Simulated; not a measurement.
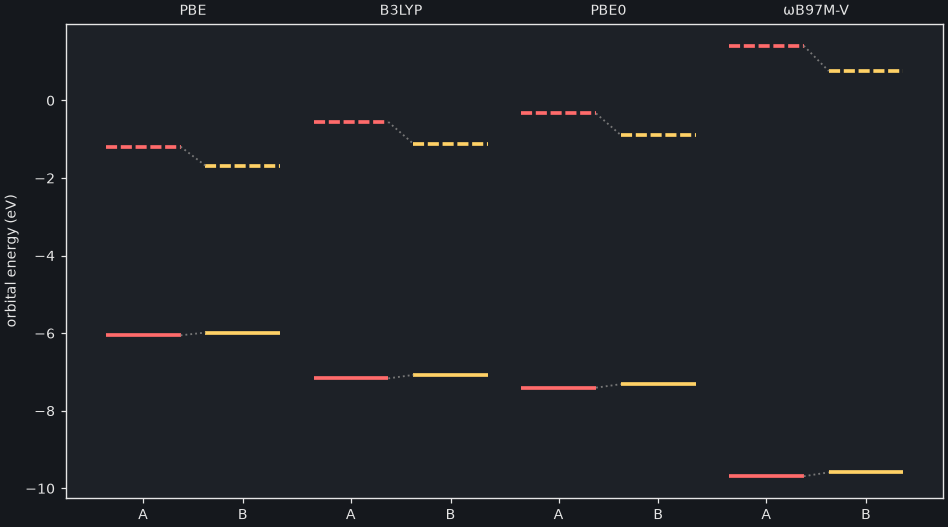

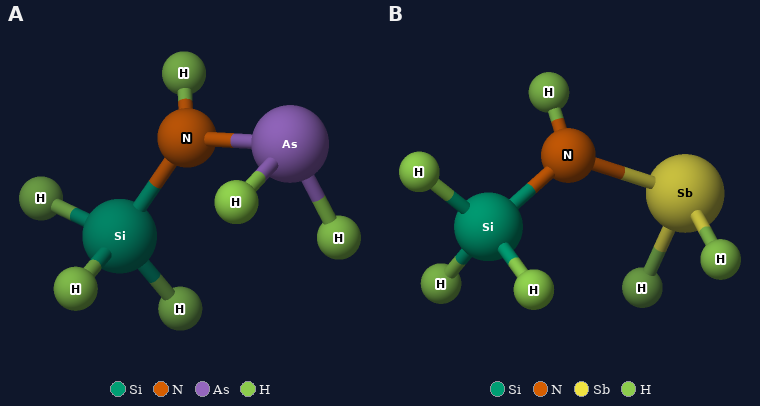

One change: A, SiAsNH₆ (SMILES [SiH3]N[AsH2]), becomes B, SiSbNH₆ (SMILES [SiH3][NH][SbH2]). AsH₂ on N is replaced by SbH₂. HOMO (solid) and LUMO (dashed) computed in def2-TZVPP at PBE0-D4/def2-TZVP geometries, both minima by their frequencies, gas phase. Empty levels above zero depend strongly on the basis.

Q: What does the change do to HOMO and LUMO?

A: PBE: the HOMO rises by 0.07 eV, the LUMO falls by 0.49 eV, and the separation goes from 4.86 to 4.30 eV. B3LYP: the HOMO rises by 0.09 eV, the LUMO falls by 0.56 eV, and the separation goes from 6.61 to 5.96 eV. PBE0: the HOMO rises by 0.09 eV, the LUMO falls by 0.56 eV, and the separation goes from 7.07 to 6.42 eV. ωB97M-V: the HOMO rises by 0.10 eV, the LUMO falls by 0.65 eV, and the separation goes from 11.10 to 10.35 eV.

Q: Do the functionals agree on the effect?

A: They agree on the direction for both levels; the HOMO shift lies between 0.07 and 0.10 eV and the LUMO shift between −0.65 and −0.49 eV, while the separations themselves differ by up to 6.2 eV between functionals.

Caveats: core potentials past krypton; spin-orbit coupling is left out, and with Sb it can shift these values.
